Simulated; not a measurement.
The input:

```
crystal:
  lattice:
    - [0.0, 3.8129823508, 3.8129823508]
    - [3.8129823508, 0.0, 3.8129823508]
    - [3.8129823508, 3.8129823508, 0.0]
  atoms:
    - { symbol: Cm, position: [0.75, 0.75, 0.75], spin: 7.4 }
    - { symbol: Cm, position: [0.5, 0.5, 0.5], spin: 7.4 }
    - { symbol: Ir, position: [0.125, 0.125, 0.125] }
    - { symbol: Ir, position: [0.625, 0.125, 0.125] }
    - { symbol: Ir, position: [0.125, 0.625, 0.125] }
    - { symbol: Ir, position: [0.125, 0.125, 0.625] }
basis:
  ecutwfc: 420
  ecutrho_ratio: 4
kpoints:
  mp_grid: { grid: [8, 8, 8] }
hamiltonian:
  xc: pbesol
scf:
  occupations: { method: gaussian, width: 0.05 }
  lower_state_search: "off"
output:
  forces: true
  stress: true
  eigenvalues: true
  populations: true
  hubbard: { sites: [{ species: Cm, l: f }] }
magnetization:
  spin_polarized: true
checkpoint:
  read: start.run
  write: ck
  compress: false
  write_wavefunctions: false
  write_every: 100000
```

Launched with:
```bash
dft run input.yaml --threads 4 --pin off --max-ram 8192MiB --backend cpu --events-out ev --progress --plain --runs-dir out
```

How will the Cm f shell be filled?

Counting eigenvalues over 0.6 as filled, Cm has 7 filled f states (f⁷), 7 up and 0 down; the eigenvalues sum to 7.2. The small eigenvalues come from mixing with neighbours' orbitals.

The run may have settled in a state above the lowest, so this need not be the ground state. The cell is at −8 GPa in this functional. Spin-orbit coupling is left out, which matters for Cm and Ir.

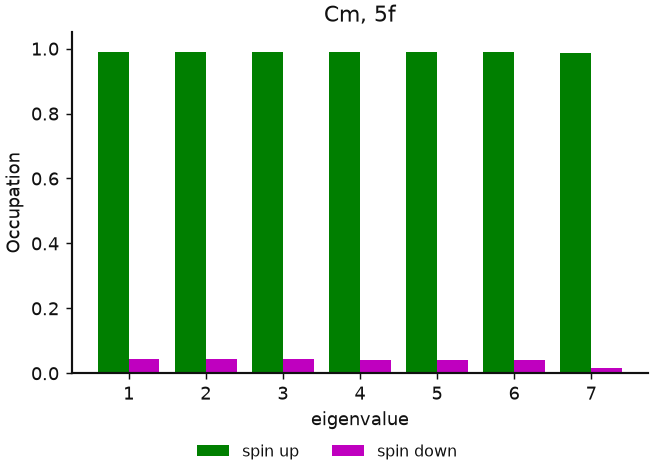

Eigenvalues of the local occupation matrix of the f shell (Löwdin-orthogonalised atomic projectors).

Cost: a run of the PBEsol single point behind this (6 atoms in its input) took 7.4 s of wall time on 4 threads of Arm Neoverse V2, with a peak memory of 0.71 GiB. The host was shared with other jobs. The program was a development build.
